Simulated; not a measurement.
# AlN (P6_3mc): the host for defect calculations, part 4 of 4

Aim: the runs on the perfect crystal AlN (P6_3mc) that a defect calculation needs first.

Plane-wave PAW DFT, LDA; single point of the host's primitive cell on a dense mesh (the session's first sound run).

So far: Starting point; Primitive cell on a dense mesh; Self-consistent run; Defect free supercell relaxed from its symmetric sites.

### 5. Defect free supercell relaxed from displaced atoms

This step: plane-wave PAW DFT, LDA; relaxation of the defect-free supercell from random displacements, a test of the host's stability.

pristine.rattled/input.yaml, as its differences from pristine.symmetric/input.yaml of step 4:

```diff
@@ -212,6 +212,6 @@
   f_tol: 0.01
-  max_steps: 60
-  escape_saddle: false
+  max_steps: 120
+  random_displacement: { amplitude: 0.08, seed: 57 }
 checkpoint:
-  write: "../pristine.symmetric.run"
+  write: "../pristine.rattled.run"
   compress: false
```

Launch:

```bash
dft run input.yaml --threads 4 --pin off --max-ram 14131MiB --backend cpu --events-out ev --progress --plain --runs-dir out
```

Numbers of over 12 decimals in the logs are rounded to 6 here.

The log of the run:

```text
[...]
Crystal: 192 atoms, lattice volume = 1960.459 Å³
Basis set: ecut = 420 eV, 38359 PW (Γ), exchange–correlation on 180×180×200 points (8 copies of the dense FFT grid, shifted against one another)
Bands: 576, of which v1, the nominal top of the filled ones, is band 384 counted from 1 (383 counted from 0)
Symmetry: 1 space group operations
k-points: 1
[...]
SCF iter   1: F=—  HF=-85411.936014 eV  |F-HF|=—  |Δ(HF+E_count)|=         —  Δρ=8.48e-3  dr2=1.61e0  ethr=1.77e-3  ⟨swp⟩=6.0  Hψ=2640  notcnv=0  defer=92
[...]
SCF iter   7: F=-85411.392391 eV  HF=-85411.392391 eV  |F-HF|=1.74e-7  |Δ(HF+E_count)|=   1.16e-6  Δρ=2.57e-6  dr2=2.08e-7  ethr=3.26e-10  ⟨swp⟩=3.0  Hψ=1285  notcnv=0
SCF 1 converged in 7 iterations: F = -85411.392391 eV  dr2 = 2.08e-7
[...]
relax step   1: F+E_penalty+E_count = -85411.39239126 eV  Δ(F+E_penalty+E_count) = +0.000e0 eV  max|allowed force component| = 4.333e0 eV/Å  Δτ_max = 0.0000 Å  (7 SCF iters, dr2 threshold 2.50e-6 eV, accepted)
[...]
relax step   2: F+E_penalty+E_count = -85420.54820123 eV  Δ(F+E_penalty+E_count) = -9.156e0 eV  max|allowed force component| = 2.139e0 eV/Å  Δτ_max = 0.0710 Å  (6 SCF iters, dr2 threshold 1.00e-4 eV, accepted)
relax step   3: F+E_penalty+E_count = -85424.68401481 eV  Δ(F+E_penalty+E_count) = -4.136e0 eV  max|allowed force component| = 4.029e-2 eV/Å  Δτ_max = 0.0729 Å  (6 SCF iters, dr2 threshold 1.00e-4 eV, accepted)
relax step   4: F+E_penalty+E_count = -85424.68401692 eV  Δ(F+E_penalty+E_count) = -2.110e-6 eV  max|allowed force component| = 4.035e-2 eV/Å  Δτ_max = 0.0000 Å  (6 SCF iters, accepted)
relax step   5: F+E_penalty+E_count = -85424.68506212 eV  Δ(F+E_penalty+E_count) = -1.045e-3 eV  max|allowed force component| = 6.995e-4 eV/Å  Δτ_max = 0.0024 Å  (6 SCF iters, dr2 threshold 1.02e-7 eV, accepted)
iter 1 solved again at ethr=1.00e-12 eV; its pass at ethr=3.10e-3 eV (dr2=4.99e-9 eV) is discarded
[...]
SCF iter   6: F=-85424.685062 eV  HF=-85424.685062 eV  |F-HF|=0.00e0  |Δ(HF+E_count)|=  5.82e-11  Δρ=1.15e-9  dr2=3.92e-14  ethr=1.00e-12  ⟨swp⟩=1.0  Hψ=971  notcnv=0
SCF 6 converged in 6 iterations: F = -85424.685062 eV  dr2 = 3.92e-14
relax step   6: F+E_penalty+E_count = -85424.68506212 eV  Δ(F+E_penalty+E_count) = -2.867e-9 eV  max|allowed force component| = 6.999e-4 eV/Å  Δτ_max = 0.0000 Å  (6 SCF iters, accepted)
SCF converged after 6 iterations
Free energy (F): -85424.685062 eV
[...]
Internal energy: -85424.685062 eV  (E = F + TS)
E sigma→0 (E₀):  -85424.685062 eV
Fermi energy:    9.322457 eV
[...]
--- Forces (eV/Å), atoms counted from 1 ---
  atom   1  Al     0.00011413     0.00009014     0.00006466
  atom   2  Al     0.00019715    -0.00032430    -0.00005292
  atom   3  N      0.00015524    -0.00015796     0.00000724
  atom   4  N      0.00027047    -0.00002940    -0.00005274
  atom   5  Al     0.00009929    -0.00015103    -0.00000250
  atom   6  Al     0.00003729    -0.00021849    -0.00020536
  atom   7  N     -0.00006284     0.00004540    -0.00022198
  atom   8  N     -0.00002613     0.00005262     0.00000692
  atom   9  Al    -0.00000309    -0.00009823    -0.00039065
  atom  10  Al     0.00010749    -0.00003318    -0.00036123
  atom  11  N     -0.00035344     0.00000884     0.00051764
  atom  12  N     -0.00017411    -0.00001498     0.00032175
  atom  13  Al    -0.00003035    -0.00004487    -0.00044485
  atom  14  Al    -0.00012852    -0.00009603    -0.00012889
  atom  15  N      0.00004441     0.00006703     0.00004805
  atom  16  N      0.00026971     0.00014988    -0.00006759
  atom  17  Al    -0.00014456    -0.00000435     0.00006521
  atom  18  Al    -0.00014626    -0.00002758    -0.00007035
  atom  19  N      0.00001637    -0.00004279    -0.00008999
  atom  20  N     -0.00018201     0.00018375    -0.00010901
  atom  21  Al     0.00018841     0.00004445    -0.00051293
  atom  22  Al     0.00013990    -0.00010946    -0.00040474
  atom  23  N     -0.00000879     0.00015141     0.00026434
  atom  24  N     -0.00006246     0.00012174     0.00036016
  atom  25  Al     0.00017093     0.00007211     0.00000127
  atom  26  Al     0.00035000    -0.00002659    -0.00002297
  atom  27  N     -0.00001759     0.00015107     0.00020738
  atom  28  N     -0.00009509     0.00009594    -0.00014679
  atom  29  Al    -0.00002274    -0.00006432    -0.00010334
  atom  30  Al    -0.00017845     0.00015703     0.00006355
  atom  31  N      0.00005418    -0.00004490    -0.00008027
  atom  32  N      0.00021702    -0.00020925    -0.00016173
  atom  33  Al    -0.00028532     0.00020366    -0.00016003
  atom  34  Al    -0.00000243     0.00013931     0.00031215
  atom  35  N     -0.00007262     0.00008603     0.00012856
  atom  36  N     -0.00011216    -0.00004172     0.00018595
  atom  37  Al    -0.00000346    -0.00007973     0.00016467
  atom  38  Al    -0.00002040     0.00045922    -0.00002816
  atom  39  N     -0.00005398    -0.00014346     0.00017086
  atom  40  N      0.00006535    -0.00006444     0.00003246
[...]
atom 181  Al     0.00018923     0.00003820     0.00024727
  atom 182  Al    -0.00017225    -0.00001373    -0.00000823
  atom 183  N      0.00017939    -0.00013056     0.00015122
  atom 184  N      0.00015770    -0.00013684     0.00006868
  atom 185  Al     0.00000851    -0.00004764    -0.00029798
  atom 186  Al    -0.00007499    -0.00000706    -0.00007676
  atom 187  N     -0.00006162     0.00001687    -0.00002138
  atom 188  N      0.00004610     0.00021319    -0.00014153
  atom 189  Al     0.00008826    -0.00000330     0.00006109
  atom 190  Al    -0.00035188    -0.00017017    -0.00009197
  atom 191  N     -0.00010101     0.00004422     0.00051656
  atom 192  N     -0.00002887    -0.00001712    -0.00006008
  max |Σ_I F_I| component: 1.68e-8 eV/Å
--- Relaxed structure (6 steps of the walk, 6 accepted, 0 SCFs on fresh bases) ---
  F+E_penalty+E_count = -85424.68506212 eV   max|allowed force component| = 6.999e-4 eV/Å
  atoms:
    - { symbol: Al, position: [0.166411, 0.082983, 0.165877] }
    - { symbol: Al, position: [0.083079, 0.166318, 0.332546] }
    - { symbol: N, position: [0.083079, 0.166319, 0.126627] }
    - { symbol: N, position: [0.166410, 0.082983, 0.293293] }
    - { symbol: Al, position: [0.166417, 0.082984, 0.499211] }
    - { symbol: Al, position: [0.083087, 0.166317, 0.665878] }
    - { symbol: N, position: [0.083083, 0.166318, 0.459961] }
    - { symbol: N, position: [0.166420, 0.082983, 0.626625] }
    - { symbol: Al, position: [0.166420, 0.082984, 0.832546] }
    - { symbol: Al, position: [0.083081, 0.166316, 0.999213] }
    - { symbol: N, position: [0.083088, 0.166316, 0.793291] }
    - { symbol: N, position: [0.166415, 0.082983, 0.959959] }
    - { symbol: Al, position: [0.166412, 0.332984, 0.165883] }
    - { symbol: Al, position: [0.083080, 0.416319, 0.332548] }
    - { symbol: N, position: [0.083079, 0.416316, 0.126627] }
    - { symbol: N, position: [0.166412, 0.332984, 0.293297] }
    - { symbol: Al, position: [0.166418, 0.332984, 0.499213] }
    - { symbol: Al, position: [0.083087, 0.416316, 0.665877] }
    - { symbol: N, position: [0.083084, 0.416319, 0.459962] }
    - { symbol: N, position: [0.166421, 0.332983, 0.626627] }
    - { symbol: Al, position: [0.166417, 0.332981, 0.832547] }
    - { symbol: Al, position: [0.083081, 0.416315, 0.999213] }
    - { symbol: N, position: [0.083085, 0.416314, 0.793291] }
    - { symbol: N, position: [0.166416, 0.332982, 0.959960] }
    - { symbol: Al, position: [0.166411, 0.582983, 0.165878] }
    - { symbol: Al, position: [0.083077, 0.666318, 0.332545] }
    - { symbol: N, position: [0.083080, 0.666316, 0.126621] }
    - { symbol: N, position: [0.166412, 0.582984, 0.293293] }
    - { symbol: Al, position: [0.166417, 0.582986, 0.499213] }
    - { symbol: Al, position: [0.083086, 0.666316, 0.665879] }
    - { symbol: N, position: [0.083081, 0.666317, 0.459961] }
    - { symbol: N, position: [0.166419, 0.582985, 0.626627] }
    - { symbol: Al, position: [0.166419, 0.582980, 0.832544] }
    - { symbol: Al, position: [0.083082, 0.666315, 0.999206] }
    - { symbol: N, position: [0.083086, 0.666315, 0.793293] }
    - { symbol: N, position: [0.166417, 0.582981, 0.959958] }
    - { symbol: Al, position: [0.166412, 0.832983, 0.165873] }
    - { symbol: Al, position: [0.083077, 0.916314, 0.332544] }
    - { symbol: N, position: [0.083079, 0.916317, 0.126623] }
    - { symbol: N, position: [0.166411, 0.832983, 0.293289] }
    - { symbol: Al, position: [0.166415, 0.832984, 0.499212] }
    - { symbol: Al, position: [0.083086, 0.916317, 0.665879] }
    - { symbol: N, position: [0.083081, 0.916315, 0.459959] }
    - { symbol: N, position: [0.166419, 0.832982, 0.626627] }
    - { symbol: Al, position: [0.166418, 0.832984, 0.832542] }
    - { symbol: Al, position: [0.083079, 0.916314, 0.999209] }
    - { symbol: N, position: [0.083086, 0.916318, 0.793293] }
    - { symbol: N, position: [0.166415, 0.832983, 0.959955] }
    - { symbol: Al, position: [0.416413, 0.082983, 0.165875] }
    - { symbol: Al, position: [0.333079, 0.166317, 0.332542] }
    - { symbol: N, position: [0.333080, 0.166318, 0.126626] }
    - { symbol: N, position: [0.416413, 0.082984, 0.293290] }
    - { symbol: Al, position: [0.416415, 0.082983, 0.499208] }
    - { symbol: Al, position: [0.333087, 0.166317, 0.665878] }
    - { symbol: N, position: [0.333083, 0.166318, 0.459957] }
    - { symbol: N, position: [0.416419, 0.082983, 0.626622] }
    - { symbol: Al, position: [0.416420, 0.082983, 0.832544] }
    - { symbol: Al, position: [0.333081, 0.166316, 0.999212] }
    - { symbol: N, position: [0.333086, 0.166316, 0.793292] }
    - { symbol: N, position: [0.416417, 0.082984, 0.959958] }
    - { symbol: Al, position: [0.416413, 0.332985, 0.165879] }
    - { symbol: Al, position: [0.333080, 0.416318, 0.332548] }
    - { symbol: N, position: [0.333078, 0.416318, 0.126630] }
    - { symbol: N, position: [0.416414, 0.332987, 0.293294] }
    - { symbol: Al, position: [0.416417, 0.332985, 0.499214] }
    - { symbol: Al, position: [0.333087, 0.416318, 0.665882] }
    - { symbol: N, position: [0.333084, 0.416319, 0.459962] }
    - { symbol: N, position: [0.416420, 0.332984, 0.626627] }
    - { symbol: Al, position: [0.416418, 0.332983, 0.832548] }
    - { symbol: Al, position: [0.333082, 0.416317, 0.999216] }
    - { symbol: N, position: [0.333085, 0.416316, 0.793294] }
    - { symbol: N, position: [0.416416, 0.332984, 0.959962] }
    - { symbol: Al, position: [0.416412, 0.582985, 0.165880] }
    - { symbol: Al, position: [0.333079, 0.666319, 0.332544] }
    - { symbol: N, position: [0.333079, 0.666316, 0.126625] }
    - { symbol: N, position: [0.416414, 0.582986, 0.293295] }
    - { symbol: Al, position: [0.416415, 0.582986, 0.499211] }
    - { symbol: Al, position: [0.333088, 0.666319, 0.665877] }
    - { symbol: N, position: [0.333082, 0.666318, 0.459958] }
    - { symbol: N, position: [0.416419, 0.582984, 0.626626] }
[...]
- { symbol: Al, position: [0.916414, 0.582985, 0.165875] }
    - { symbol: Al, position: [0.833081, 0.666319, 0.332547] }
    - { symbol: N, position: [0.833079, 0.666317, 0.126623] }
    - { symbol: N, position: [0.916413, 0.582985, 0.293291] }
    - { symbol: Al, position: [0.916416, 0.582985, 0.499217] }
    - { symbol: Al, position: [0.833085, 0.666317, 0.665882] }
    - { symbol: N, position: [0.833083, 0.666318, 0.459962] }
    - { symbol: N, position: [0.916418, 0.582984, 0.626631] }
    - { symbol: Al, position: [0.916418, 0.582981, 0.832544] }
    - { symbol: Al, position: [0.833082, 0.666316, 0.999207] }
    - { symbol: N, position: [0.833084, 0.666316, 0.793296] }
    - { symbol: N, position: [0.916414, 0.582981, 0.959958] }
    - { symbol: Al, position: [0.916411, 0.832983, 0.165874] }
    - { symbol: Al, position: [0.833081, 0.916317, 0.332544] }
    - { symbol: N, position: [0.833080, 0.916319, 0.126623] }
    - { symbol: N, position: [0.916412, 0.832984, 0.293290] }
    - { symbol: Al, position: [0.916416, 0.832983, 0.499215] }
    - { symbol: Al, position: [0.833085, 0.916316, 0.665876] }
    - { symbol: N, position: [0.833083, 0.916316, 0.459959] }
    - { symbol: N, position: [0.916418, 0.832982, 0.626629] }
    - { symbol: Al, position: [0.916418, 0.832984, 0.832543] }
    - { symbol: Al, position: [0.833083, 0.916318, 0.999208] }
    - { symbol: N, position: [0.833085, 0.916316, 0.793289] }
    - { symbol: N, position: [0.916415, 0.832983, 0.959957] }
```

It took 2.4 min on 4 threads of Arm Neoverse V1, shared host; peak memory 2.8 GiB; 9.4 min of CPU time.

Step by step:

| step | energy less that of the first step (eV) | largest force component (eV/Å) |
| --- | --- | --- |
| 1 | 0.0000 | 4.3332 |
| 2 | -9.1558 | 2.1388 |
| 3 | -13.2916 | 0.0403 |
| 4 | -13.2916 | 0.0403 |
| 5 | -13.2927 | 0.0007 |
| 6 | -13.2927 | 0.0007 |

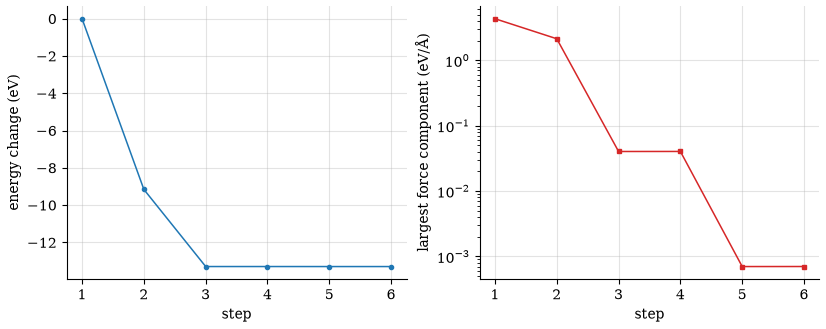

Energy and largest force along the relaxation.

The relaxation ends 69 meV an atom lower than the displaced start, with a largest force component of 7.0e-4 eV/Å.

### 6. What came out

| Item | Value |
| --- | --- |
| supercell relaxed in its symmetry less the displaced and relaxed one | 0.000 eV |
| energy an atom at the zone centre alone less that on the dense mesh | 0.008 eV |

What this shows: Step 5: The energy fell by 13.293 eV from the randomly displaced start; the atoms end within 0.005 Å of the sites as typed, once the mean shift is taken out. The displaced cell ends within 0.01 eV of the symmetric one relaxed in its symmetry, so no lower structure shows in this supercell. All at zero temperature.

[Logs are printed without paths, hosts, clocks, repeated set-up lines and the standing remarks that a program may print on its own settings, such as how far it seeks lower states.]

[Hosts, paths, dates, database ids (printed as entryN), source tags and the programs' standing remarks are cut or masked in the printed files.]

[Runs of the host that timed out are not shown.]

[For some hosts the program warned that the k-mesh of the response run may be too coarse for force constants and the static dielectric constant; such warnings are not always shown.]
